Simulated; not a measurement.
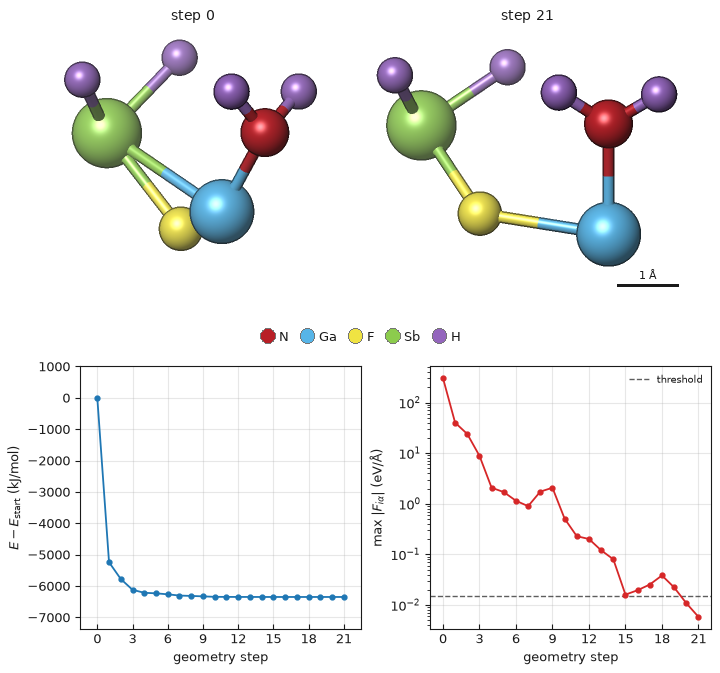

First and last geometry of a relaxation of GaSbNH₄F, with the history of the run. A ball-and-stick model, seen from a free direction.

The run was meant to prepare an end point of a later path (torsion) calculation, from a guessed geometry; whether the relaxed structure still is that end point isn't judged here.

All numbers below come from RKS r2SCAN-D4/def2-SVP. Set-up: no spin polarisation; force threshold 0.015 eV/Å; at most 40 steps.

> What do the curves and the structures tell?

It converged. The atom that moves furthest after the best rigid fit is the Ga atom (0.95 Å). By element the largest moves are Ga 0.95 Å, H 0.84 Å, F 0.63 Å, Sb 0.36 Å, N 0.34 Å. Some distances before and after: F–Ga 0.931 → 2.230 Å, Ga–Sb 2.694 → 3.906 Å, Ga–N 1.689 → 1.883 Å, F–Sb 2.163 → 2.010 Å. Among the angles between lasting bonds that change: N–Ga–F 146.5° → 85.3°, Ga–F–Sb 115.2° → 134.2°, F–Sb–H 102.5° → 92.1°. Among other motions, groups turn about F–Sb by about 45°, F–Ga by about 40°. Over 21 geometry steps the energy falls by 6348.1 kJ/mol. The largest force component goes from 310 to 0.0058 eV/Å. Cost: 56 s on 2 threads of Intel(R) Xeon(R) Platinum 8488C (Sapphire Rapids) (shared host), peak memory 0.2 GiB.
